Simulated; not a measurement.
# Geometry relaxation of AlN3H6F (part 1 of 2)

AlN3H6F, multiplicity 2, computed with UKS B3LYP-D4/def2-SVP.

The input holds or restrains some coordinates. It belongs to a series of runs on one base structure; here: pulled along the bonds that form and break, towards end A.

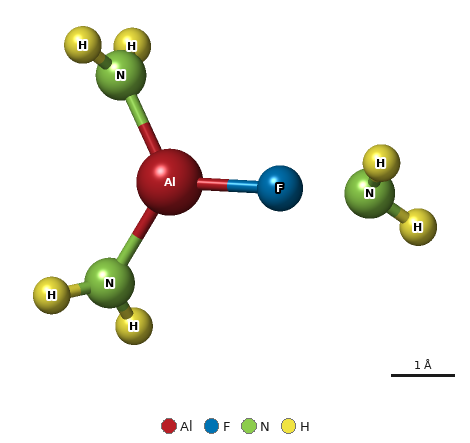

**Figure 1.** The structure as given in the input (ball-and-stick view, seen at a tilt). Sticks mark near contacts.

### Input file
```yaml
crystal:
  periodic: [false, false, false]
  atoms:
    - { symbol: Al, position_ang: [0.0, 0.0, 0.0] }
    - { symbol: F, position_ang: [0.0, 0.0, 1.94] }
    - { symbol: "N", position_ang: [1.6627, 0.0, -0.96] }
    - { symbol: H, position_ang: [2.1293, -0.9179, -1.2118] }
    - { symbol: H, position_ang: [2.1141, 0.9179, -1.2382] }
    - { symbol: "N", position_ang: [-1.6627, 0.0, -0.96] }
    - { symbol: H, position_ang: [-2.3316, -0.8164, -0.8614] }
    - { symbol: H, position_ang: [-1.9118, 0.8164, -1.5886] }
    - { symbol: "N", position_ang: [0.0, 0.0, 3.52] }
    - { symbol: H, position_ang: [-0.496, -0.7725, 4.05] }
    - { symbol: H, position_ang: [0.496, 0.7725, 4.05] }
magnetization:
  spin_polarized: true
  initial_magnetization: 1
basis:
  gaussian: { orbitals: def2-SVP }
hamiltonian:
  xc: b3lyp
  dispersion: d4
relax:
  f_tol: 0.15
  max_steps: 25
  restrain:
    - { distance: [1, 8], at: 2.48, k: 30.0 }
    - { distance: [0, 1], at: 1.69, k: 30.0 }
```

Command:
```bash
dft run input.yaml --threads 4 --pin off --max-ram 5120MiB --backend cpu --events-out ev --progress --plain --runs-dir out
```

### Output
```
The last accepted step is kept in [file] (removed where the run ends without a failure and the disk answers)
Engine: dft, aarch64-unknown-linux-gnu
Functional definition: B3LYP
  parameter a0 = 0.2
  parameter ax = 0.72
  parameter ac = 0.81
  exchange = (1 - a0 - ax)*slater_x + ax*b88_x + a0*exact_x
  correlation = (1 - ac)*vwn_rpa_c + ac*lyp_c
1114 factors; integrals over basis functions are off by at most 3.8e-4 eV
mean field evaluation 1: about -13853.6741 eV, gradient 6.5e1 eV
mean field evaluation 2: about -13769.7117 eV, gradient 1.2e2 eV
mean field evaluation 4: about -13869.4810 eV, gradient 1.8e1 eV
mean field evaluation 8: about -13871.1439 eV, gradient 7.6e-1 eV
mean field evaluation 16: about -13871.1697 eV, gradient 1.5e-3 eV
mean field evaluation 32: about -13870.1173 eV, gradient 7.5e0 eV
mean field -13871.16973284 eV, -509.7560854653 hartree, gradient 2.7e-5 eV, S^2 0.754603; 2 other end points of the search recorded, 0 dependent functions left out
the calculation of the forces begins
reference -13871.17003860 eV, -509.7560967017 hartree; 25, 24 occupied and 79, 80 virtual orbitals, 1114 factors
relax step   1: F+E_penalty+E_count = -13871.41230228 eV  Δ(F+E_penalty+E_count) = +0.000e0 eV  max|allowed force component| = 6.826e0 eV/Å  E_restraint = 13.08750000 eV  max|allowed force component, restraints' pulls added| = 4.045e1 eV/Å  Δτ_max = 0.0000 Å  (62 SCF iters, accepted)
  distance F 1 - N 8 = 1.5800 Å
  distance Al 0 - F 1 = 1.9400 Å
these checks for a lower state are left out or cut short: starts, cluster_reference, orbital_swaps, neighbouring_geometries, increment
1114 factors; integrals over basis functions are off by at most 3.8e-4 eV
mean field -13873.18402375 eV, -509.8301092909 hartree, gradient 8.1e-6 eV, S^2 0.752172; 0 other end points of the search recorded, 0 dependent functions left out
[... from here on the field's lines of each further geometry are left out, up to the last ...]
relax step   2: F+E_penalty+E_count = -13873.42803836 eV  Δ(F+E_penalty+E_count) = -2.016e0 eV  max|allowed force component| = 4.374e0 eV/Å  E_restraint = 4.92335629 eV  max|allowed force component, restraints' pulls added| = 2.402e1 eV/Å  Δτ_max = 0.1941 Å  (45 SCF iters, accepted)
relax step   3: F+E_penalty+E_count = -13874.21301583 eV  Δ(F+E_penalty+E_count) = -7.850e-1 eV  max|allowed force component| = 2.980e0 eV/Å  E_restraint = 0.80441390 eV  max|allowed force component, restraints' pulls added| = 6.593e0 eV/Å  Δτ_max = 0.1949 Å  (137 SCF iters, accepted)
relax step   4: F+E_penalty+E_count = -13874.97324925 eV  Δ(F+E_penalty+E_count) = -7.602e-1 eV  max|allowed force component| = 2.036e0 eV/Å  E_restraint = 0.01718678 eV  max|allowed force component, restraints' pulls added| = 2.063e0 eV/Å  Δτ_max = 0.1919 Å  (51 SCF iters, accepted)
relax step   5: F+E_penalty+E_count = -13875.70908026 eV  Δ(F+E_penalty+E_count) = -7.358e-1 eV  max|allowed force component| = 1.734e0 eV/Å  E_restraint = 0.04286186 eV  max|allowed force component, restraints' pulls added| = 1.738e0 eV/Å  Δτ_max = 0.1973 Å  (35 SCF iters, accepted)
relax step   6: F+E_penalty+E_count = -13875.92429121 eV  Δ(F+E_penalty+E_count) = -2.152e-1 eV  max|allowed force component| = 2.586e0 eV/Å  E_restraint = 0.07170174 eV  max|allowed force component, restraints' pulls added| = 2.834e0 eV/Å  Δτ_max = 0.1934 Å  (39 SCF iters, accepted)
relax step   7: F+E_penalty+E_count = -13876.19498564 eV  Δ(F+E_penalty+E_count) = -2.707e-1 eV  max|allowed force component| = 4.408e-1 eV/Å  E_restraint = 0.01557143 eV  max|allowed force component, restraints' pulls added| = 7.009e-1 eV/Å  Δτ_max = 0.1947 Å  (34 SCF iters, accepted)
relax step   8: F+E_penalty+E_count = -13876.29950353 eV  Δ(F+E_penalty+E_count) = -1.045e-1 eV  max|allowed force component| = 4.942e-1 eV/Å  E_restraint = 0.00696350 eV  max|allowed force component, restraints' pulls added| = 4.516e-1 eV/Å  Δτ_max = 0.2000 Å  (34 SCF iters, accepted)
relax step   9: F+E_penalty+E_count = -13876.35656624 eV  Δ(F+E_penalty+E_count) = -5.706e-2 eV  max|allowed force component| = 1.113e0 eV/Å  E_restraint = 0.00197711 eV  max|allowed force component, restraints' pulls added| = 1.113e0 eV/Å  Δτ_max = 0.1952 Å  (34 SCF iters, accepted)
relax step  10: F+E_penalty+E_count = -13876.43558479 eV  Δ(F+E_penalty+E_count) = -7.902e-2 eV  max|allowed force component| = 5.274e-1 eV/Å  E_restraint = 0.00328181 eV  max|allowed force component, restraints' pulls added| = 4.123e-1 eV/Å  Δτ_max = 0.2000 Å  (35 SCF iters, accepted)
relax step  11: F+E_penalty+E_count = -13876.48925566 eV  Δ(F+E_penalty+E_count) = -5.367e-2 eV  max|allowed force component| = 5.493e-1 eV/Å  E_restraint = 0.00318553 eV  max|allowed force component, restraints' pulls added| = 2.854e-1 eV/Å  Δτ_max = 0.2000 Å  (34 SCF iters, accepted)
relax step  12: F+E_penalty+E_count = -13876.54069513 eV  Δ(F+E_penalty+E_count) = -5.144e-2 eV  max|allowed force component| = 5.679e-1 eV/Å  E_restraint = 0.00258589 eV  max|allowed force component, restraints' pulls added| = 3.479e-1 eV/Å  Δτ_max = 0.2000 Å  (33 SCF iters, accepted)
relax step  13: F+E_penalty+E_count = -13876.59152943 eV  Δ(F+E_penalty+E_count) = -5.083e-2 eV  max|allowed force component| = 5.496e-1 eV/Å  E_restraint = 0.00274673 eV  max|allowed force component, restraints' pulls added| = 2.223e-1 eV/Å  Δτ_max = 0.2000 Å  (33 SCF iters, accepted)
relax step  14: F+E_penalty+E_count = -13876.61912448 eV  Δ(F+E_penalty+E_count) = -2.760e-2 eV  max|allowed force component| = 4.703e-1 eV/Å  E_restraint = 0.00260324 eV  max|allowed force component, restraints' pulls added| = 1.925e-1 eV/Å  Δτ_max = 0.2000 Å  (34 SCF iters, accepted)
relax step  15: F+E_penalty+E_count = -13876.65129529 eV  Δ(F+E_penalty+E_count) = -3.217e-2 eV  max|allowed force component| = 2.899e-1 eV/Å  E_restraint = 0.00460548 eV  max|allowed force component, restraints' pulls added| = 3.931e-1 eV/Å  Δτ_max = 0.1999 Å  (33 SCF iters, accepted)
relax step  16: F+E_penalty+E_count = -13876.66795351 eV  Δ(F+E_penalty+E_count) = -1.666e-2 eV  max|allowed force component| = 6.561e-1 eV/Å  E_restraint = 0.02091633 eV  max|allowed force component, restraints' pulls added| = 1.348e0 eV/Å  Δτ_max = 0.1951 Å  (35 SCF iters, accepted)
relax step  17: F+E_penalty+E_count = -13876.65290475 eV  Δ(F+E_penalty+E_count) = +1.505e-2 eV  max|allowed force component| = 1.333e0 eV/Å  E_restraint = 0.00792851 eV  max|allowed force component, restraints' pulls added| = 1.333e0 eV/Å  Δτ_max = 0.1970 Å  (34 SCF iters, rejected (line search))
relax step  18: F+E_penalty+E_count = -13876.69417118 eV  Δ(F+E_penalty+E_count) = -2.622e-2 eV  max|allowed force component| = 3.527e-1 eV/Å  E_restraint = 0.00884924 eV  max|allowed force component, restraints' pulls added| = 6.518e-1 eV/Å  Δτ_max = 0.0985 Å  (35 SCF iters, accepted)
relax step  19: F+E_penalty+E_count = -13876.71221157 eV  Δ(F+E_penalty+E_count) = -1.804e-2 eV  max|allowed force component| = 3.407e-1 eV/Å  E_restraint = 0.00412695 eV  max|allowed force component, restraints' pulls added| = 1.947e-1 eV/Å  Δτ_max = 0.0953 Å  (35 SCF iters, accepted)
relax step  20: F+E_penalty+E_count = -13876.74102599 eV  Δ(F+E_penalty+E_count) = -2.881e-2 eV  max|allowed force component| = 3.415e-1 eV/Å  E_restraint = 0.00820802 eV  max|allowed force component, restraints' pulls added| = 5.290e-1 eV/Å  Δτ_max = 0.1440 Å  (34 SCF iters, accepted)
relax step  21: F+E_penalty+E_count = -13876.77271683 eV  Δ(F+E_penalty+E_count) = -3.169e-2 eV  max|allowed force component| = 3.860e-1 eV/Å  E_restraint = 0.00727203 eV  max|allowed force component, restraints' pulls added| = 7.182e-1 eV/Å  Δτ_max = 0.1952 Å  (35 SCF iters, accepted)
relax step  22: F+E_penalty+E_count = -13876.78517100 eV  Δ(F+E_penalty+E_count) = -1.245e-2 eV  max|allowed force component| = 5.150e-1 eV/Å  E_restraint = 0.00442453 eV  max|allowed force component, restraints' pulls added| = 7.254e-1 eV/Å  Δτ_max = 0.1525 Å  (35 SCF iters, accepted)
relax step  23: F+E_penalty+E_count = -13876.78579425 eV  Δ(F+E_penalty+E_count) = -6.233e-4 eV  max|allowed force component| = 4.064e-1 eV/Å  E_restraint = 0.00090474 eV  max|allowed force component, restraints' pulls added| = 4.852e-1 eV/Å  Δτ_max = 0.0535 Å  (35 SCF iters, accepted)
relax step  24: F+E_penalty+E_count = -13876.79175430 eV  Δ(F+E_penalty+E_count) = -5.960e-3 eV  max|allowed force component| = 2.295e-1 eV/Å  E_restraint = 0.00154664 eV  max|allowed force component, restraints' pulls added| = 1.933e-1 eV/Å  Δτ_max = 0.0925 Å  (34 SCF iters, accepted)
the calculation of the forces begins
reference -13876.50596152 eV, -509.9521882522 hartree; 25, 24 occupied and 79, 80 virtual orbitals, 1114 factors
relax step  25: F+E_penalty+E_count = -13876.79556141 eV  Δ(F+E_penalty+E_count) = -3.807e-3 eV  max|allowed force component| = 2.912e-1 eV/Å  E_restraint = 0.00167173 eV  max|allowed force component, restraints' pulls added| = 8.854e-2 eV/Å  Δτ_max = 0.0287 Å  (35 SCF iters, accepted)
  distance F 1 - N 8 = 2.4898 Å
  distance Al 0 - F 1 = 1.6861 Å
1114 factors; integrals over basis functions are off by at most 5.3e-4 eV
mean field evaluation 224: about -13860.3102 eV, gradient 6.4e1 eV
```

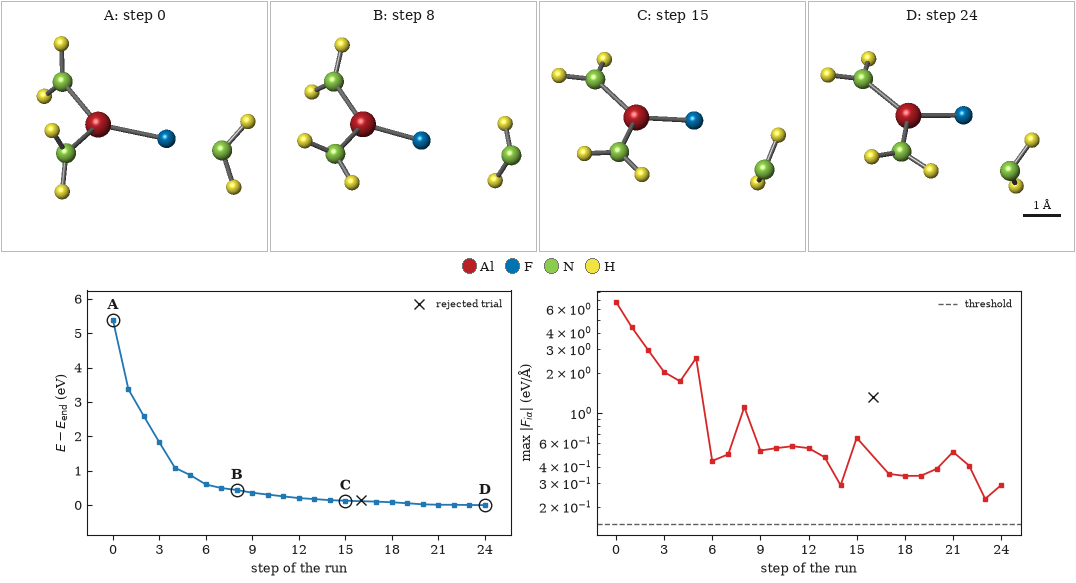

**Figure 2.** Frames of the restrained relaxation (ball-and-stick view, seen at a tilt) above the curves, on which the letters mark them (the first geometry is step 0 here and step 1 in the log).

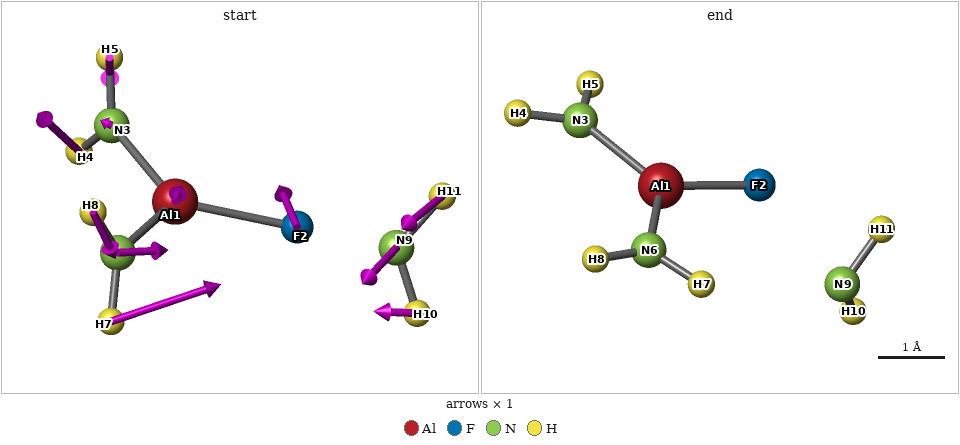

**Figure 3.** Before (left) and after (right) the restrained relaxation, at one scale (ball-and-stick view, seen at a tilt). The pink arrows give the displacements, at true length. The largest move after the best rigid fit is that of H7, 1.80 Å. By element the largest moves are H 1.80 Å, N 1.26 Å, F 1.06 Å, Al 0.46 Å. Among the contacts that change: Al1–F2 1.940 → 1.686 Å, Al1–N6 1.920 → 1.757 Å, Al1–N3 1.920 → 1.767 Å, N3–H4 1.060 → 1.014 Å. Among the angles that change: H10–N9–H11 120.0° → 102.3°, H4–N3–H5 120.0° → 110.1°, Al1–N6–H8 120.0° → 129.8°. The energy falls by 5.383 eV in 24 geometry steps. Largest force component: 6.8 eV/Å at the start, 0.29 eV/Å at the end. The line search rejected the trial step at point 16 (counted from 0) and went back. (Atoms are counted from 1 in the order of the input.)

```
mean field -13876.50568422 eV, -509.9521780616 hartree, gradient 1.1e-5 eV, S^2 0.753057; 1 other end points of the search recorded, 0 dependent functions left out
the calculation of the forces begins
reference -13876.50596152 eV, -509.9521882522 hartree; 25, 24 occupied and 79, 80 virtual orbitals, 1114 factors
Total energy: -13876.79583871 eV, -509.9628410426 hartree
Atom 0 at     0.442619     0.010538     0.099523 Å, force     0.064988     0.003444     0.109468 eV/Å
Atom 1 at     1.037224     0.043779     1.676914 Å, force     0.196990     0.005443    -0.230527 eV/Å
Atom 2 at     1.665275     0.064729    -1.175120 Å, force    -0.011056    -0.000389    -0.006155 eV/Å
Atom 3 at     1.485342     0.055481    -2.173315 Å, force     0.005596    -0.000093    -0.002574 eV/Å
Atom 4 at     2.663955     0.110212    -1.001531 Å, force     0.003037     0.000357    -0.007094 eV/Å
Atom 5 at    -1.297965    -0.072903    -0.121987 Å, force    -0.021722    -0.000510    -0.002221 eV/Å
Atom 6 at    -1.884259    -0.091889     0.710313 Å, force    -0.002728     0.001215     0.012951 eV/Å
Atom 7 at    -1.841611    -0.101104    -0.975936 Å, force     0.005846    -0.000799    -0.002866 eV/Å
Atom 8 at    -1.093513    -0.023911     2.963175 Å, force    -0.291235    -0.011338     0.095421 eV/Å
Atom 9 at    -0.553845    -0.801630     3.378186 Å, force     0.021110     0.088539     0.015755 eV/Å
Atom 10 at    -0.623221     0.806699     3.359779 Å, force     0.029173    -0.085868     0.017842 eV/Å
Dipole moment:     0.101229     0.006706    -0.201254 e Å
```

### Trajectory as extended XYZ (Å, eV, eV/Å), 25 frames, from step=1 to step=25
```
11
Properties=species:S:1:pos:R:3:forces:R:3 step=1 energy=-13871.41230
Al    0.0000    0.0000    0.0000   -0.0122  -0.1149  -1.1402
F     0.0000    0.0000    1.9400   -0.0382  -0.0961  -5.9523
N     1.6627    0.0000   -0.9600   -1.1546   0.2248   0.7651
H     2.1293   -0.9179   -1.2118   -0.4251   1.8951   0.2256
H     2.1141    0.9179   -1.2382   -0.2754  -1.9171   0.2986
N    -1.6627    0.0000   -0.9600    1.1846  -0.0894   0.8747
H    -2.3316   -0.8164   -0.8614    0.6948   1.8064  -0.3662
H    -1.9118    0.8164   -1.5886    0.0199  -1.7381   0.8570
N     0.0000    0.0000    3.5200    0.0002   0.0294   6.8256
H    -0.4960   -0.7725    4.0500    0.7396   1.1771  -1.1960
H     0.4960    0.7725    4.0500   -0.7339  -1.1772  -1.1919
11
Properties=species:S:1:pos:R:3:forces:R:3 step=2 energy=-13873.42804
Al    0.0000   -0.0024   -0.0330   -0.0004   0.0308  -0.3174
F    -0.0007   -0.0018    1.7459   -0.0380  -0.1079  -4.3740
N     1.6488    0.0024   -0.9516   -1.2272   0.0987   0.7668
H     2.1232   -0.8939   -1.2083   -0.3265   1.4331   0.1559
H     2.1113    0.8954   -1.2340   -0.1906  -1.3980   0.2319
N    -1.6486   -0.0004   -0.9505    1.2484  -0.0782   0.8502
H    -2.3235   -0.7938   -0.8638    0.4848   1.3537  -0.2259
H    -1.9105    0.7941   -1.5785    0.0542  -1.3376   0.6149
N    -0.0002    0.0003    3.6600   -0.0303   0.0132   2.6885
H    -0.4989   -0.7765    4.0769    0.0928   0.1379  -0.1934
H     0.4991    0.7766    4.0768   -0.0672  -0.1456  -0.1977
11
Properties=species:S:1:pos:R:3:forces:R:3 step=3 energy=-13874.21302
Al    0.0001    0.0005   -0.0720   -0.0098  -0.0144  -2.9796
F    -0.0017   -0.0052    1.5511    0.0021  -0.1499   0.8915
N     1.6296    0.0036   -0.9404   -0.8191   0.0994   0.4355
H     2.1158   -0.8710   -1.2052   -0.2413   0.9786   0.0803
H     2.1066    0.8732   -1.2289   -0.0968  -0.9287   0.1404
N    -1.6290   -0.0014   -0.9382    0.8481   0.0142   0.4552
H    -2.3144   -0.7720   -0.8649    0.3108   0.9317  -0.0910
H    -1.9070    0.7715   -1.5683    0.0501  -0.9623   0.3519
N    -0.0013    0.0011    3.8094   -0.3820   0.2391  -0.0578
H    -0.5072   -0.7904    4.0989   -0.3592  -0.9141   0.3884
H     0.5085    0.7901    4.0986    0.6971   0.7064   0.3852
11
Properties=species:S:1:pos:R:3:forces:R:3 step=4 energy=-13874.97325
Al    0.0010   -0.0054   -0.1838   -0.0454   0.0037  -0.4397
F    -0.0048   -0.0298    1.4778    0.1068  -0.2485  -0.1811
N     1.6124    0.0120   -0.9772   -0.6176   0.1621   0.1609
H     2.1156   -0.8336   -1.2220    0.0982   0.1094  -0.1090
H     2.1222    0.8520   -1.2270    0.1754  -0.1314  -0.0159
N    -1.6097   -0.0071   -0.9727    0.5831  -0.1429   0.2248
H    -2.3238   -0.7200   -0.8418   -0.0566   0.3372   0.0819
H    -1.9053    0.7258   -1.6068   -0.1130  -0.1899  -0.2332
N    -0.1243    0.0799    3.9338   -2.0358   1.3599  -0.7471
H    -0.4682   -0.8538    4.1812    1.5397   0.2832   0.6309
H     0.5848    0.7800    4.1785    0.3652  -1.5428   0.6275
11
Properties=species:S:1:pos:R:3:forces:R:3 step=5 energy=-13875.70908
Al    0.0008   -0.0057   -0.2307    0.0006  -0.0294   0.5098
F     0.0044   -0.0543    1.4429    0.0776  -0.2412  -0.2477
N     1.5983    0.0185   -0.9905   -0.0880   0.1418  -0.1757
H     2.1169   -0.8157   -1.2303    0.0870  -0.1098  -0.1073
H     2.1341    0.8414   -1.2264    0.1787   0.1221  -0.0104
N    -1.5951   -0.0110   -0.9842    0.0377  -0.1184  -0.1052
H    -2.3298   -0.6923   -0.8299   -0.1072   0.1439   0.2088
H    -1.9087    0.7027   -1.6260   -0.0634  -0.0036  -0.3527
N    -0.2895    0.1873    3.9453   -0.0533   0.0639   0.8009
H    -0.3607   -0.8524    4.2363    1.0735   1.7338  -0.2628
H     0.6294    0.6817    4.2335   -1.1433  -1.7031  -0.2575
```

Cost: the B3LYP-D4/def2-SVP relaxation behind this (11 atoms in its input) took 49 s of wall time on 4 threads of Arm Neoverse V2, with a peak memory of 0.32 GiB. The host was shared with other jobs. The program was a development build.
